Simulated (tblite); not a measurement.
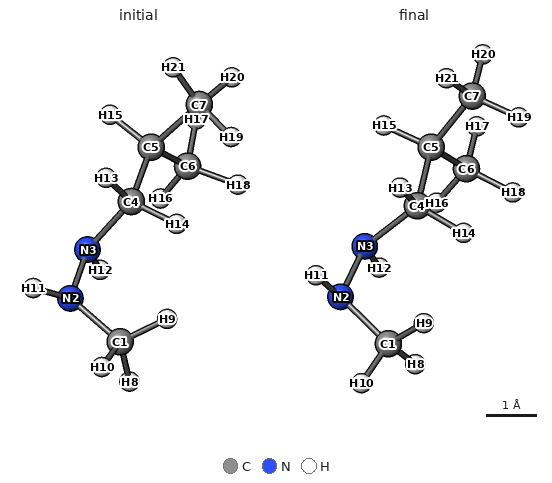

The structure of C5H14N2 before (left) and after (right) a relaxation, at one scale.

A ball-and-stick model, seen from a free direction.

Computed with GFN2-xTB geometry optimisation, gas phase (tblite). 

### What changed between the two?

Over 93 geometry steps the energy falls by 63.4 kJ/mol. The largest move after the best rigid fit is that of H20, 0.69 Å. By element the largest moves are H 0.69 Å, C 0.22 Å, N 0.13 Å. Near-neighbour distances that change, for instance: N2–N3 1.367 → 1.410 Å, C1–N2 1.418 → 1.457 Å, C4–C5 1.495 → 1.532 Å, C6–H17 1.122 → 1.088 Å. Among the angles between lasting bonds that change: N3–N2–H11 116.6° → 107.6°, C4–N3–H12 117.2° → 110.4°, C4–C5–C6 116.9° → 111.3°. Among other motions, groups turn about C1–N2 by about 40°, C5–C7 by about 25°. Cost: 1.4 s on 1 thread of AMD EPYC (shared host).
